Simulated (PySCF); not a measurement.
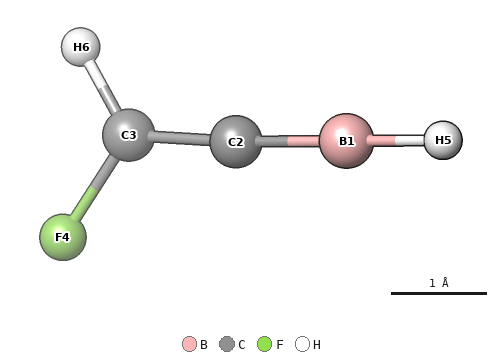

**Figure 1.** The structure as given in the input (ball-and-stick view, seen at a tilt; atoms are numbered from 1 in the order of the input). Bond lengths as drawn: B–C 1.37 Å, B–H 1.19 Å, C–C 1.33 Å, C–F 1.34 Å and C–H 1.11 Å.

**Geometry relaxation of C2H2BF**

System: C2H2BF.
Method: RKS PBE0-D4/def2-TZVP, density fitting (PySCF 2.14.0).

The input:
```python
import json, numpy as np
from pyscf import gto, scf, dft, mp, cc
EV, BOHR = 27.211386245988, 0.529177210903
mol = gto.M(atom="""
B -0.547860 0.625518 -0.880022
C 0.118242 -0.235751 -0.052561
C 0.732261 -1.039103 0.812882
F 1.538073 -2.048799 0.450026
H -1.129601 1.374755 -1.601804
H 0.663644 -0.985746 1.918401
""", basis="def2-tzvp", charge=0, spin=0, max_memory=4335, verbose=0)
def mean_field(mol, dm=None):
    mf = dft.RKS(mol, xc="pbe0").density_fit()
    mf.conv_tol = 1e-9; mf.grids.level = 4
    mf.kernel(dm0=dm)
    if not mf.converged: mf = mf.newton().run(mf.mo_coeff, mf.mo_occ)
    assert mf.converged
    return mf
def d4(mol):
    from pyscf.dispersion.dftd4 import DFTD4Dispersion
    real = gto.M(atom=[(mol.atom_pure_symbol(i), mol.atom_coord(i)) for i in range(6)], unit='B', charge=mol.charge, spin=None, basis='def2-svp', verbose=0)
    r = DFTD4Dispersion(real, xc="pbe0", atm=True).get_dispersion(grad=True); return r["energy"], r["gradient"]
def energy_and_gradient(mol, dm=None):
    mf = mean_field(mol, dm); e, g = d4(mol)
    return mf, (mf.e_tot + e) * EV, (mf.nuc_grad_method().kernel()[:6] + g) * EV / BOHR
out = {}
# rational-function steps on a BFGS-updated Hessian; the first Hessian (eV/A^2) comes from GFN2-xTB
H = np.load("h0.npy"); x = mol.atom_coords(unit="A").ravel(); dm = old = None; trust = 0.2; steps = []
for it in range(90):
    mol.set_geom_(x.reshape(-1, 3), unit="A"); mf, e, g = energy_and_gradient(mol, dm); g = g.ravel(); dm = mf.make_rdm1()
    print(f"relax step {it + 1}: E = {e:.6f} eV, largest force component {abs(g).max():.4f} eV/A", flush=True); steps.append([e, x.reshape(-1, 3).tolist(), (-g).reshape(-1, 3).tolist()])
    if abs(g).max() < 0.008: out['converged'] = True; break
    if old is not None:
        s, z = x - old[0], g - old[1]
        if s @ z > 1e-8: H = H + np.outer(z, z) / (s @ z) - np.outer(H @ s, H @ s) / (s @ H @ s)
        trust = max(0.03, trust / 2) if e > old[2] + 1e-4 else min(0.35, trust * 1.3)
    w, V = np.linalg.eigh(H); w = np.maximum(abs(w), 0.08); f = V.T @ g; M = np.diag(np.append(w, 0.0)); M[-1, :-1] = M[:-1, -1] = f
    dx = V @ (-f / (w - np.linalg.eigvalsh(M)[0])); big = np.linalg.norm(dx.reshape(-1, 3), axis=1).max(); dx *= min(1, trust / big)
    old = (x, g, e); x = x + dx
out.update(energy=e, forces=steps[-1][2], positions=steps[-1][1], steps=steps)
out['s2'] = mf.spin_square()[0]; out['nelec'] = mol.nelec
print(f"Total energy {out['energy']:.6f} eV, <S^2> {out['s2']:.4f}")
json.dump(out, open("out.json", "w"), default=float)
```

Launch command:
```bash
OMP_NUM_THREADS=2 python run.py
```

What the program printed:
```
relax step 1: E = -5492.654576 eV, largest force component 0.6836 eV/A
relax step 2: E = -5492.693984 eV, largest force component 0.2065 eV/A
relax step 3: E = -5492.694922 eV, largest force component 0.0509 eV/A
relax step 4: E = -5492.694972 eV, largest force component 0.0071 eV/A
```

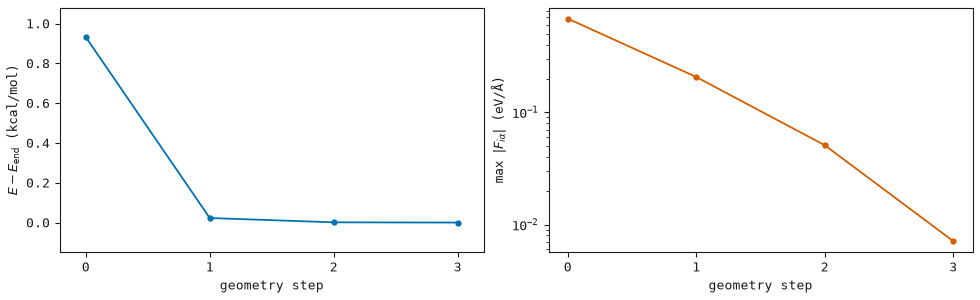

**Figure 2.** Progress of the relaxation, step by step (the first geometry is step 0 here and step 1 in the log).

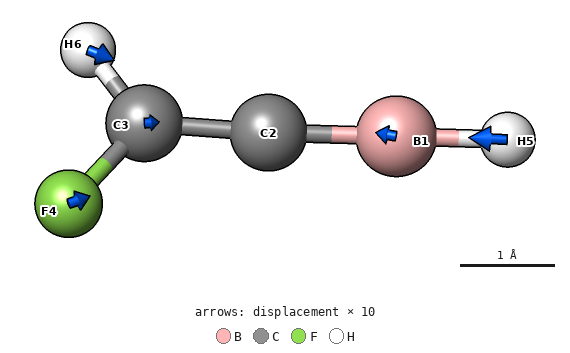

**Figure 3.** The starting structure with the displacements as blue arrows, magnified 10 times (ball-and-stick view, seen at a tilt). The two geometries are laid on each other by the best rigid fit. The atom that moves furthest after the best rigid fit is H5 (0.043 Å). Largest moves by element: H 0.043 Å, F 0.026 Å, B 0.024 Å, C 0.017 Å. Distances before and after: C3–H6 1.109 → 1.089 Å, C2–C3 1.331 → 1.311 Å, B1–H5 1.192 → 1.172 Å, B1–C2 1.368 → 1.348 Å. The energy falls by 0.93 kcal/mol in 3 geometry steps. The largest force component goes from 0.68 to 0.0071 eV/Å. (Atoms are counted from 1 in the order of the input.)

```
Total energy -5492.694972 eV, <S^2> 0.0000
```

Trajectory as extended XYZ (Å, eV, eV/Å), 4 frames, from step=1 to step=4:
```
6
Properties=species:S:1:pos:R:3:forces:R:3 step=1 energy=-5492.65458
B    -0.5479    0.6255   -0.8800    0.2666  -0.3515   0.3658
C     0.1182   -0.2358   -0.0526    0.1312  -0.1772   0.1410
C     0.7323   -1.0391    0.8129   -0.3653   0.4669  -0.2166
F     1.5381   -2.0488    0.4500   -0.3384   0.4276   0.0862
H    -1.1296    1.3748   -1.6018    0.2575  -0.3271   0.3071
H     0.6636   -0.9857    1.9184    0.0487  -0.0393  -0.6836
6
Properties=species:S:1:pos:R:3:forces:R:3 step=2 energy=-5492.69398
B    -0.5396    0.6135   -0.8643    0.1603  -0.2065   0.2065
C     0.1201   -0.2400   -0.0505   -0.1044   0.1302  -0.1072
C     0.7224   -1.0269    0.8071    0.0103  -0.0071  -0.1290
F     1.5212   -2.0263    0.4404    0.0206  -0.0261   0.0093
H    -1.1050    1.3446   -1.5758   -0.0740   0.0965  -0.0945
H     0.6579   -0.9771    1.8893   -0.0124   0.0124   0.1148
6
Properties=species:S:1:pos:R:3:forces:R:3 step=3 energy=-5492.69492
B    -0.5380    0.6113   -0.8621   -0.0203   0.0265  -0.0287
C     0.1213   -0.2427   -0.0536   -0.0066   0.0072  -0.0230
C     0.7239   -1.0290    0.8038    0.0019  -0.0036   0.0509
F     1.5238   -2.0294    0.4436    0.0103  -0.0123  -0.0124
H    -1.1062    1.3473   -1.5775    0.0158  -0.0200   0.0240
H     0.6566   -0.9755    1.8895   -0.0008   0.0016  -0.0109
6
Properties=species:S:1:pos:R:3:forces:R:3 step=4 energy=-5492.69497
B    -0.5377    0.6105   -0.8624   -0.0014   0.0016  -0.0024
C     0.1219   -0.2441   -0.0549    0.0049  -0.0071   0.0039
C     0.7247   -1.0301    0.8037   -0.0016   0.0023  -0.0032
F     1.5253   -2.0304    0.4426   -0.0017   0.0024   0.0019
H    -1.1058    1.3467   -1.5757   -0.0001   0.0007   0.0015
H     0.6573   -0.9763    1.8890    0.0005  -0.0003  -0.0020
```

Key numbers:

```tsv
quantity	value
outcome	converged
total energy	−5492.6950 eV
largest force (length of the vector) at the end	0.009 eV/Å
hardware	2 threads of Arm Neoverse V1, 23 GiB of memory available, shared host
wall time	43 s (CPU time 80 s)
peak memory	1.2 GiB
```
